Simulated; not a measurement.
# Ionisation potential and electron affinity of MoSeS (2H monolayer (Janus))

Aim: where the band edges of MoSeS (2H monolayer (Janus)) lie below the vacuum, level by level.

Method: density functionals and G0W0, plane waves, PAW, Coulomb interaction cut off across the vacuum.

## 1. Set-up

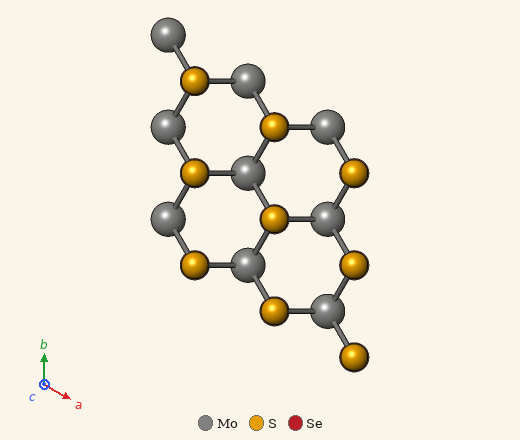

The starting structure, seen from above (molybdenum grey, sulfur orange, selenium red). 3×3×1 cells are drawn.

The cell holds 3 atoms: 1 Mo, 1 S and 1 Se. Cell: a = 3.252 Å, b = 3.252 Å, c = 29.700 Å, α = 90.0°, β = 90.0°, γ = 120.0°. Vacuum lies along c.

The structure was relaxed with PBE. The runs that relaxed it are not among those shown. The Coulomb interaction is cut off across the vacuum.

## 2. PBE, 6×6×1 mesh

Levels along a band path, at the cheap level, show where the edges lie and whether the meshes to come will hold them.

This step: DFT, PBE, plane waves, PAW; PAW set soft_1.

File input.yaml:

```yaml
crystal:
  lattice:
    - [3.2515925541, 0.0, 0.0]
    - [-1.625796277, 2.8159617546, 0.0]
    - [0.0, 0.0, 29.7]
  atoms:
    - { symbol: Mo, position: [0.3333333333, 0.6666666667, 0.5029576217] }
    - { symbol: S, position: [0.6666666667, 0.3333333333, 0.554386657] }
    - { symbol: Se, position: [0.6666666667, 0.3333333333, 0.445613343] }
  periodic: [true, true, false]
kpoints:
  mp_grid: { grid: [6, 6, 1] }
  band_path:
    path:
      - [0, 0, 0]
      - [0.5, 0, 0]
      - [0.3333333333333, 0.3333333333333, 0]
      - [0, 0, 0]
    npoints: 10
hamiltonian:
  xc: pbe
  pseudopotentials: { kind: paw, paw: { folder: soft_1 } }
scf:
  occupations: { method: fermi_dirac, width: 0.02 }
  n_extra_bands: 5
output:
  eigenvalues: true
  write_density: true
  write_potential: true
  elf: true
  volumetric_format: npy
```

Command:

```console
> dft run input.yaml --threads 4 --pin off --max-ram 17510MiB --backend cpu --events-out ev --progress --plain --runs-dir out
```

Numbers of over 12 decimals in the logs are rounded to 6 here.

What it wrote:

```text
scf.n_extra_bands = 5 over 18 filled bands (N_el = 36.0): the run solves 23 bands
Engine: dft, aarch64-unknown-linux-gnu
Pseudopotentials: kind: paw
Pseudopotential: Mo, paw, valence charge 14, recommended cutoff 420 eV (normal), soft_1/Mo.paw
Pseudopotential: S, paw, valence charge 6, recommended cutoff 420 eV (normal), soft_1/S.paw
Pseudopotential: Se, paw, valence charge 16, recommended cutoff 420 eV (normal), soft_1/Se.paw
Functional definition: PBE
  parameter kappa = 0.804
  parameter beta = 0.066725
  exchange = pbe_x(kappa = kappa, mu = beta*pi^2/3)
  correlation = pbe_c(beta = beta)
Crystal: 3 atoms, lattice volume = 271.944 Å³
Basis set: ecut = 420 eV, 5427 PW (Γ)
Bands: 23, of which v1, the nominal top of the filled ones, is band 18 counted from 1 (17 counted from 0)
Symmetry: 6 space group operations
Space group: P3m1 (ITA 156), of the structure as read, at distance tolerance 6.5e-5 Å
k-points: 7 of 36 (time reversal used)
Non-local potential: Mo, projectors of the file, l = 0: 3, l = 1: 2, l = 2: 2, l = 3: 1
Non-local potential: S, projectors of the file, l = 0: 2, l = 1: 2, l = 2: 1
Non-local potential: Se, projectors of the file, l = 0: 2, l = 1: 2, l = 2: 3, l = 3: 1
PAW form: soft (Blöchl's): semilocal exchange-correlation on the pseudo side does not see the compensation charge
PAW one-centre angular grid: Mo, 590 points (default); XC on 64 Gauss nodes
PAW one-centre angular grid: S, 110 points (default); XC on 64 Gauss nodes
PAW one-centre angular grid: Se, 590 points (default); XC on 64 Gauss nodes
Initial density: superposition of atomic densities (neutral atoms: chi_scale 0, normalization atom)
Initial wavefunctions: pseudopotential atomic-orbital guess
Functional: x = pbe(κ = 0.804, μ = 0.219515), c = pbe(β = 0.066725)
SCF iter   1: F=—  HF=-11330.822465 eV  |F-HF|=—  |Δ(HF+E_count)|=         —  Δρ=3.67e-2  dr2=5.83e0  ethr=3.10e-3  ⟨swp⟩=17.1  Hψ=1448  notcnv=0
preconditioner: auto → Resta (q_TF=auto, 1.948 Å⁻¹)  ε∞=2.1  [insulator: Δε(μ)=1.687 eV  Ē_g=9.240 eV  σ=0.020 eV  W_gap=1.00  n_scr=18 (ndim 8)  ℏωp=9.6 eV  f_vac=0.758  D(μ)=0.00/eV (n_scr^D=0)  ε∞_Penn≈2.1  vacuum switching on, ρ_ref=6.2e-3 e/Å³]
SCF iter   2: F=—  HF=-11330.542231 eV  |F-HF|=—  |Δ(HF+E_count)|=   2.80e-1  Δρ=3.06e-2  dr2=8.05e0  ethr=3.10e-3  ⟨swp⟩=4.9  Hψ=520  notcnv=0  defer=7
SCF iter   3: F=—  HF=-11329.603611 eV  |F-HF|=—  |Δ(HF+E_count)|=   9.39e-1  Δρ=1.10e-2  dr2=3.46e-1  ethr=3.10e-3  ⟨swp⟩=4.7  Hψ=418  notcnv=0  defer=6
SCF iter   4: F=—  HF=-11329.537888 eV  |F-HF|=—  |Δ(HF+E_count)|=   6.57e-2  Δρ=2.77e-3  dr2=1.73e-2  ethr=9.61e-4  ⟨swp⟩=3.0  Hψ=312  notcnv=0  defer=7
SCF iter   5: F=—  HF=-11329.539158 eV  |F-HF|=—  |Δ(HF+E_count)|=   1.27e-3  Δρ=8.56e-4  dr2=9.94e-3  ethr=4.80e-5  ⟨swp⟩=3.7  Hψ=373  notcnv=0  defer=7
SCF iter   6: F=—  HF=-11329.538662 eV  |F-HF|=—  |Δ(HF+E_count)|=   4.96e-4  Δρ=4.65e-4  dr2=3.55e-3  ethr=2.76e-5  ⟨swp⟩=3.3  Hψ=253  notcnv=0  defer=7
SCF iter   7: F=—  HF=-11329.538420 eV  |F-HF|=—  |Δ(HF+E_count)|=   2.42e-4  Δρ=2.14e-4  dr2=5.87e-4  ethr=9.86e-6  ⟨swp⟩=2.0  Hψ=210  notcnv=0  defer=7
SCF iter   8: F=—  HF=-11329.538404 eV  |F-HF|=—  |Δ(HF+E_count)|=   1.63e-5  Δρ=5.24e-5  dr2=9.65e-6  ethr=1.63e-6  ⟨swp⟩=2.3  Hψ=228  notcnv=0  defer=7
SCF iter   9: F=—  HF=-11329.538306 eV  |F-HF|=—  |Δ(HF+E_count)|=   9.75e-5  Δρ=1.92e-5  dr2=6.25e-6  ethr=2.68e-8  ⟨swp⟩=3.7  Hψ=335  notcnv=0  defer=7
SCF iter  10: F=—  HF=-11329.538306 eV  |F-HF|=—  |Δ(HF+E_count)|=   7.46e-7  Δρ=5.37e-6  dr2=3.84e-7  ethr=1.74e-8  ⟨swp⟩=2.4  Hψ=213  notcnv=0  defer=7
SCF iter  11: F=-11329.538306 eV  HF=-11329.538306 eV  |F-HF|=1.46e-8  |Δ(HF+E_count)|=   3.71e-8  Δρ=1.54e-6  dr2=1.38e-8  ethr=2.78e-10  ⟨swp⟩=17.0  Hψ=779  notcnv=0
SCF 1 converged in 11 iterations: F = -11329.538306 eV  dr2 = 1.38e-8
[...]
NSCF: frozen V_eff on 31 k-points
WARN: The output density's exchange-correlation potential varies sharply where the density is thin. Do not read a vacuum level from v_tot or v_xc, or from such a field of the output density. On a cell that repeats whose density bears no net charge and no dipole along the vacuum's axis use v_es (v_loc + v_h of the components); under efield.dipole_correction with no amplitude use v_es + v_field, which holds any externa [...]
SCF converged after 11 iterations
Free energy (F): -11329.538306 eV
Harris-Foulkes:  -11329.538306 eV  (|F-HF|=1.46e-8)
Internal energy: -11329.538306 eV  (E = F + TS)
E sigma→0 (E₀):  -11329.538306 eV
Fermi energy:    -4.867643 eV
--- Per-component energies (eV) ---
  E_band       = -1097.027861
  E_kinetic    = 638.005649
  E_local      = -79762.777629  (includes V_loc(G=0)·N_el)
  E_nonlocal   = -171.643558
  E_hartree    = 39474.602856
  E_xc         = -350.260180
  E_vxc        = -392.850537  (∫ρ·V_xc dr)
  E_paw        = -5950.145483  (= ΣΔE_a)
  E_vpaw       = -356.953674  (= ΣTr[D̂ρ^β])
  E_aug_tail   = -0.000329  (compensation charges beyond the density's cutoff)
  E_ewald      = 34792.680369
  E_smearing   = -0.000000  (= −TS)
  E_closure    = 0.000000  (closes the sum)
  Σ components = -11329.538306   (vs F -11329.538306, Δ=0.00e0)
--- Band table (eV; the first three rows and the last of 7) ---
  k-point 0: bands = [... 14 lower, -7.5294, -6.8457, -6.8457, -5.6425, -2.8445, -2.8445, -2.5206, -2.5206, ... 1 higher]
  k-point 1: bands = [... 14 lower, -7.8895, -7.2059, -6.7722, -5.8849, -3.5227, -3.0863, -3.0002, -2.2894, ... 1 higher]
  k-point 2: bands = [... 14 lower, -8.3176, -7.3118, -6.7587, -6.5299, -3.5671, -3.5266, -2.3954, -1.6628, ... 1 higher]
  k-point 6: bands = [... 14 lower, -9.0940, -8.5163, -7.7324, -5.6562, -4.0929, -2.8045, -2.3455, -1.0589, ... 1 higher]
```

The job ended after 4.6 s (4 threads of Arm Neoverse V1, shared host; peak memory 0.52 GiB).

Numbers from this step:

* filled bands: 18
* gap: 1.550 eV
* valence top at: Γ
* conduction bottom at: K
* least direct gap: 1.563 eV
* cell height: 29.70 Å
* thickness between outer atoms: 3.231 Å
* ionisation potential (top face): 6.021 eV
* electron affinity (top face): 4.472 eV

The gap is indirect, with the least direct gap 0.014 eV higher.

Table of planar mean of the electrostatic potential energy by height above the sheet's middle:

```tsv
height above the sheet's middle (Å)	planar mean of the electrostatic potential energy (eV)
-8	-0.379
-7	-0.379
-6	-0.379
-5	-0.382
-4	-0.425
-3	-1.27
-2	-8.84
-1	-10.5
0	-22.3
1	-12.0
2	-10.6
3	-0.255
4	0.350
5	0.377
6	0.379
7	0.379
8	0.379
```

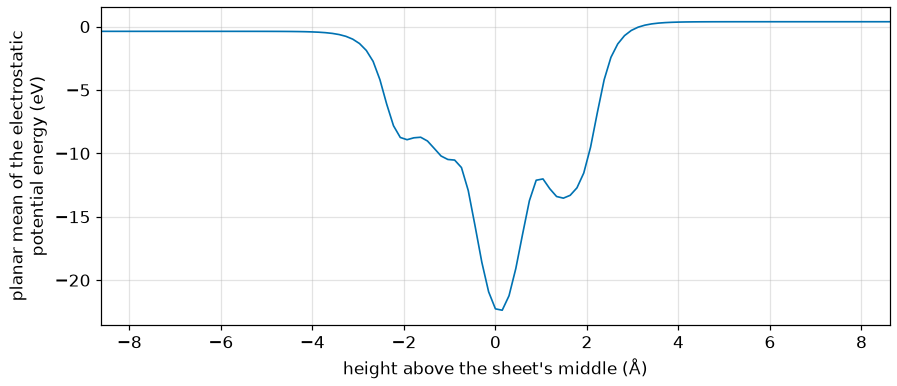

Planar mean of the electrostatic potential energy, plotted against height above the sheet's middle.

## 3. r2SCAN, 9×9×1 mesh

r2SCAN sits between gradient functionals and hybrids in what it does to gaps, at little more than semilocal cost.

This step: DFT, r2SCAN, plane waves, PAW; PAW set soft_1.

File input.yaml:

```yaml
crystal:
  lattice:
    - [3.2515925541, 0.0, 0.0]
    - [-1.625796277, 2.8159617546, 0.0]
    - [0.0, 0.0, 29.7]
  atoms:
    - { symbol: Mo, position: [0.3333333333, 0.6666666667, 0.5029576217] }
    - { symbol: S, position: [0.6666666667, 0.3333333333, 0.554386657] }
    - { symbol: Se, position: [0.6666666667, 0.3333333333, 0.445613343] }
  periodic: [true, true, false]
kpoints:
  mp_grid: { grid: [9, 9, 1] }
  band_path:
    path: [[0.0, 0.0, 0.0], [0.5, 0.0, 0.0], [0.3333333333, 0.3333333333, 0.0]]
    npoints: 1
hamiltonian:
  xc: r2scan
  pseudopotentials: { kind: paw, paw: { folder: soft_1 } }
scf:
  occupations: { method: fixed }
  n_extra_bands: 5
output:
  eigenvalues: true
```

What it wrote:

```text
[...]
Crystal: 3 atoms, lattice volume = 271.944 Å³
Basis set: ecut = 500 eV, 6811 PW (Γ), exchange–correlation on 96×96×900 points (64 copies of the dense FFT grid, shifted against one another)
Bands: 23, of which v1, the nominal top of the filled ones, is band 18 counted from 1 (17 counted from 0)
Symmetry: 6 space group operations
[...]
k-points: 12 of 81 (time reversal used)
[...]
SCF iter   1: F=—  HF=-11355.284207 eV  |F-HF|=—  |Δ(HF+E_count)|=         —  Δρ=3.81e-2  dr2=6.43e0  dr2_τ=2.75e-1  ethr=3.10e-3  ⟨swp⟩=7.8  Hψ=1619  notcnv=0  defer=30
[...]
SCF iter  11: F=-11354.092382 eV  HF=-11354.092382 eV  |F-HF|=1.77e-8  |Δ(HF+E_count)|=   1.41e-7  Δρ=1.41e-6  dr2=8.00e-9  dr2_τ=2.70e-10  ethr=2.78e-10  ⟨swp⟩=21.2  Hψ=2016  notcnv=0
SCF 1 converged in 11 iterations: F = -11354.092382 eV  dr2 = 8.00e-9
[...]
NSCF: frozen V_eff on 3 k-points
SCF converged after 11 iterations
Free energy (F): -11354.092382 eV
[...]
Internal energy: -11354.092382 eV  (E = F + TS)
E sigma→0 (E₀):  -11354.092382 eV
Fermi energy:    -5.841053 eV
[...]
--- Band table (eV; the first three rows and the last of 12) ---
  k-point 0: bands = [... 14 lower, -7.8595, -7.1521, -7.1521, -5.8411, -2.8948, -2.8948, -2.6040, -2.6040, ... 1 higher]
  k-point 1: bands = [... 14 lower, -8.2550, -7.3754, -7.0258, -5.9301, -3.2233, -3.0556, -2.8708, -2.5831, ... 1 higher]
  k-point 2: bands = [... 14 lower, -8.3075, -7.5000, -7.2464, -6.3711, -3.7518, -3.3137, -2.9441, -2.0699, ... 1 higher]
  k-point 11: bands = [... 14 lower, -9.4829, -8.8764, -8.0960, -5.8753, -4.2153, -2.8226, -2.3814, -0.9906, ... 1 higher]
```

Run time: 8.2 s. Hardware: 4 threads; peak memory 0.95 GiB; 31 s of CPU time.

This step gave:

- gap: 1.626 eV
- valence top at: Γ
- conduction bottom at: K
- least direct gap: 1.660 eV
- cell height: 29.70 Å
- thickness between outer atoms: 3.231 Å
- ionisation potential (top face): 6.218 eV
- electron affinity (top face): 4.592 eV

The gap stands +0.08 eV against PBE.

## 4. HSE06, 6×6×1 mesh

The screened hybrid is the usual rung above semilocal functionals: a quarter of exact exchange, cut off beyond a few ångström.

This step: DFT, HSE06, plane waves, PAW; PAW set soft_1.

Changes to input.yaml since step 3:

```diff
@@ -11,3 +11,3 @@
 kpoints:
-  mp_grid: { grid: [9, 9, 1] }
+  mp_grid: { grid: [6, 6, 1] }
   band_path:
@@ -16,3 +16,3 @@
 hamiltonian:
-  xc: r2scan
+  xc: hse06
   pseudopotentials: { kind: paw, paw: { folder: soft_1 } }
@@ -21,3 +21,8 @@
   n_extra_bands: 5
+  convergence: { dr2_threshold: 1.0e-10 }
 output:
   eigenvalues: true
+  write_density: true
+  write_potential: true
+  elf: true
+  volumetric_format: npy
```

What it wrote:

```text
[...]
davidson cushion auto → on  (no smearing: the cushion is to keep the highest requested band from converging to the state above it; pin scf.eigensolver.cushion to override)
Crystal: 3 atoms, lattice volume = 271.944 Å³
Basis set: ecut = 420 eV, 5427 PW (Γ)
Bands: 23, of which v1, the nominal top of the filled ones, is band 18 counted from 1 (17 counted from 0)
Symmetry: 6 space group operations
[...]
k-points: 7 of 36 (time reversal used)
[...]
k-point 0: bands = [... 14 lower, -8.2630, -7.4305, -7.4305, -6.1172, -2.5616, -2.5616, -2.2471, -2.2471, ... 1 higher]
  k-point 1: bands = [... 14 lower, -8.6715, -7.8575, -7.4155, -6.4104, -3.3259, -2.8063, -2.7778, -1.9435, ... 1 higher]
  k-point 2: bands = [... 14 lower, -9.1162, -8.0336, -7.4067, -7.1264, -3.3908, -3.3548, -2.0454, -1.2308, ... 1 higher]
  k-point 6: bands = [... 14 lower, -10.0440, -9.3591, -8.5333, -6.0727, -4.0592, -2.4992, -2.0167, -0.5215, ... 1 higher]
  the weakly bound empty levels are not read free of the cell's end (exact_exchange)
[key lines of the parts left out:]
Free energy (F): -11333.487405 eV
Fermi energy:    -6.072738 eV
```

The job ended after 49 s (4 threads; peak memory 3.5 GiB).

This step gave:

| Property | Result |
| --- | --- |
| gap | 2.014 eV |
| valence top at | K |
| conduction bottom at | K |
| least direct gap | 2.014 eV |
| ionisation potential (top face) | 6.467 eV |
| electron affinity (top face) | 4.454 eV |

The gap stands +0.46 eV against PBE, and the valence top moves to (0.333, 0.333, 0.000).

## 5. PBE0, 6×6×1 mesh

PBE0 differs from HSE06 by long-range exchange, so the pair shows what that tail is worth.

This step: DFT, PBE0, plane waves, PAW; PAW set soft_1.

Changes to input.yaml since step 4:

```diff
@@ -16,3 +16,3 @@
 hamiltonian:
-  xc: hse06
+  xc: pbe0
   pseudopotentials: { kind: paw, paw: { folder: soft_1 } }
@@ -21,8 +21,3 @@
   n_extra_bands: 5
-  convergence: { dr2_threshold: 1.0e-10 }
 output:
   eigenvalues: true
-  write_density: true
-  write_potential: true
-  elf: true
-  volumetric_format: npy
```

What it wrote:

```text
[...]
Crystal: 3 atoms, lattice volume = 271.944 Å³
Basis set: ecut = 420 eV, 5427 PW (Γ)
Bands: 23, of which v1, the nominal top of the filled ones, is band 18 counted from 1 (17 counted from 0)
Symmetry: 6 space group operations
[...]
k-points: 7 of 36 (time reversal used)
[...]
k-point 0: bands = [... 14 lower, -8.6552, -7.7902, -7.7902, -6.4790, -2.2067, -2.2067, -1.8787, -1.8787, ... 1 higher]
  k-point 1: bands = [... 14 lower, -9.0615, -8.2313, -7.7813, -6.7748, -2.9757, -2.4538, -2.4184, -1.5750, ... 1 higher]
  k-point 2: bands = [... 14 lower, -9.5057, -8.4167, -7.7784, -7.5056, -3.0290, -3.0071, -1.6798, -0.8537, ... 1 higher]
  k-point 6: bands = [... 14 lower, -10.4476, -9.7528, -8.9223, -6.4160, -3.7392, -2.1402, -1.6360, -0.1342, ... 1 higher]
  the weakly bound empty levels are not read free of the cell's end (exact_exchange)
[key lines of the parts left out:]
Free energy (F): -11333.208514 eV
Fermi energy:    -6.415977 eV
```

Run time: 47 s. Hardware: 4 threads; peak memory 3.5 GiB.

Numbers from this step:

```yaml
gap: 2.677 eV
valence_top_at: K
conduction_bottom_at: K
least_direct_gap: 2.677 eV
ionisation_potential_top_face: 6.815 eV
electron_affinity_top_face: 4.138 eV
```

The gap stands +1.13 eV against PBE, and the valence top moves to (0.333, 0.333, 0.000).

## 6. G0W0@PBE, 104 bands, 6×6×1 mesh

G0W0 replaces the xc potential by the self-energy, built once from these orbitals. Only a window of levels is corrected, while the sums run over the empty bands that the input names. This step takes PAW set soft_1 files.

This step: G0W0 on PBE, plane waves, PAW; PAW set soft_1.

Changes to input.yaml since step 5:

```diff
@@ -12,7 +12,4 @@
   mp_grid: { grid: [6, 6, 1] }
-  band_path:
-    path: [[0.0, 0.0, 0.0], [0.5, 0.0, 0.0], [0.3333333333, 0.3333333333, 0.0]]
-    npoints: 1
 hamiltonian:
-  xc: pbe0
+  xc: pbe
   pseudopotentials: { kind: paw, paw: { folder: soft_1 } }
@@ -20,4 +17,7 @@
   occupations: { method: fixed }
-  n_extra_bands: 5
-output:
-  eigenvalues: true
+gw:
+  n_empty_bands: 86
+  ecut_chi: 27.0
+  qp_bands: [v2, c2]
+  qp_kpoints: band_edges
+  screening: { model: contour_deformation }
```

What it wrote:

```text
[...]
Crystal: 3 atoms, lattice volume = 271.944 Å³
Basis set: ecut = 420 eV, 5427 PW (Γ)
Bands: 22, of which v1, the nominal top of the filled ones, is band 18 counted from 1 (17 counted from 0)
Symmetry: 6 space group operations
[...]
k-points: 7 of 36 (time reversal used)
[...]
5    20     -3.1014   -15.5647    -3.9931   -20.8576  0.7040    -1.6748    -1.8016  root ?
     6    17     -7.7325   -19.6450     3.0211   -16.8247  0.6916    -7.5334    -7.5317  root
     6    18     -5.6562   -19.1025     1.0353   -18.7074  0.7226    -5.0244    -5.0160  root
     6    19     -4.0930   -16.0049    -3.0776   -20.3815  0.7187    -2.7018    -2.7940  root
     6    20     -2.8046   -12.9868    -3.7825   -17.9371  0.7234    -1.5575    -1.6368  root
[key lines of the parts left out:]
SCF converged after 10 iterations
Free energy (F): -11329.538306 eV
Fermi energy:    -5.642570 eV
```

Run time: 18 s. Hardware: 4 threads; peak memory 0.87 GiB.

Numbers from this step:

| Property | Result |
| --- | --- |
| bands summed | 104 |
| plane waves in the screening matrix | 103 |
| G0W0 gap on the mesh | 2.201 eV |
| k of the valence top | 0.3333, 0.3333, 0 |
| k of the conduction bottom | 0.1667, 0.1667, 0 |
| starting gap on the mesh | 1.550 eV |
| least direct G0W0 gap on the computed points | 2.222 eV |

The gap on the mesh goes from 1.55 eV to 2.20 eV, a correction of +0.65 eV, though a band edge has moved to another state.

(Part 1 of 2 ends here.)

[Paths, hosts, dates, memory and timing lines, banners, echoed tables and standing remarks are left out of the program output.]

[Logs are printed without paths, hosts, clocks, repeated set-up lines and the standing remarks that a program may print on its own settings, such as how far it seeks lower states.]

[Runs of the session that timed out or met a known fault of the program may be left out.]

[Cells called generated may have been cut or substituted from an entry of the Crystallography Open Database or the Materials Project.]

[Hosts, paths, dates, database ids (printed as entryN), source tags and the programs' standing remarks are cut or masked in the printed files.]
